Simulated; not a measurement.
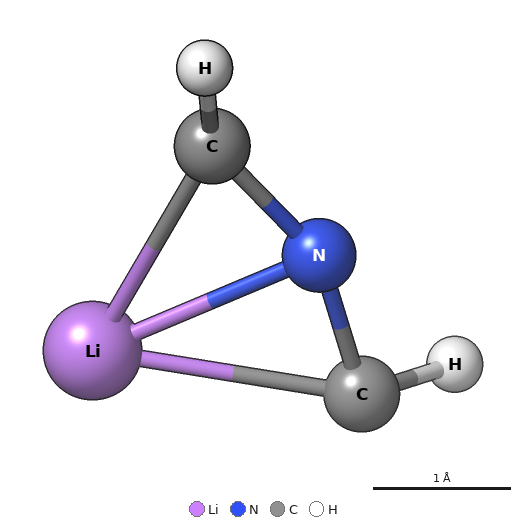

The picture shows the input geometry.

The calculation was set up as follows.

```yaml
crystal:
  periodic: [false, false, false]
  atoms:
    - {symbol: Li, position_ang: [-1.330433, -0.701310, -0.413595]}
    - {symbol: N, position_ang: [0.339241, 0.074451, 0.109510]}
    - {symbol: C, position_ang: [0.636172, -0.954466, -0.602469]}
    - {symbol: C, position_ang: [-0.428112, 0.866895, 0.711286]}
    - {symbol: H, position_ang: [1.251596, -0.744741, -1.439647]}
    - {symbol: H, position_ang: [-0.441885, 1.468232, 1.598746]}
basis:
  gaussian: {orbitals: def2-SVP}
hamiltonian: {xc: pbe, dispersion: d4}
relax: {f_tol: 0.03, max_steps: 250}
```

It was started with:

```sh
dft run in.yaml --threads 2 --pin off --events-out ev --progress --plain --max-ram 4352MiB
```

Result (its end):

```
mean field -3790.75011221 eV, -139.3074971609 hartree, gradient 2.0e-5 eV, S^2 0.000000; 1 other end points of the search recorded, 0 dependent functions left out
the calculation of the forces begins
reference -3790.75017967 eV, -139.3074996400 hartree; 12, 12 occupied and 49, 49 virtual orbitals, 740 factors
Total energy: -3790.83626986 eV, -139.3106633964 hartree
Atom 0 at    -1.413060    -0.699363    -0.323459 Å, force     0.000077     0.003630     0.002272 eV/Å
Atom 1 at     0.259675     0.126355     0.052174 Å, force     0.024190     0.021788    -0.000346 eV/Å
Atom 2 at     0.632772    -0.909848    -0.584152 Å, force    -0.012632    -0.014054     0.000670 eV/Å
Atom 3 at    -0.546465     0.950502     0.589549 Å, force    -0.016306    -0.007821     0.000603 eV/Å
Atom 4 at     1.388894    -0.759382    -1.383437 Å, force     0.002790     0.001407     0.000260 eV/Å
Atom 5 at    -0.295238     1.300797     1.613156 Å, force     0.001881    -0.004948    -0.003460 eV/Å
Dipole moment:    -0.561678    -0.276293    -0.125707 e Å
```

Timing: the calculation behind this (6 atoms in its input) took 7.5 s of wall time on 2 threads of Arm Neoverse V2. The host was shared, and the program was a development build.
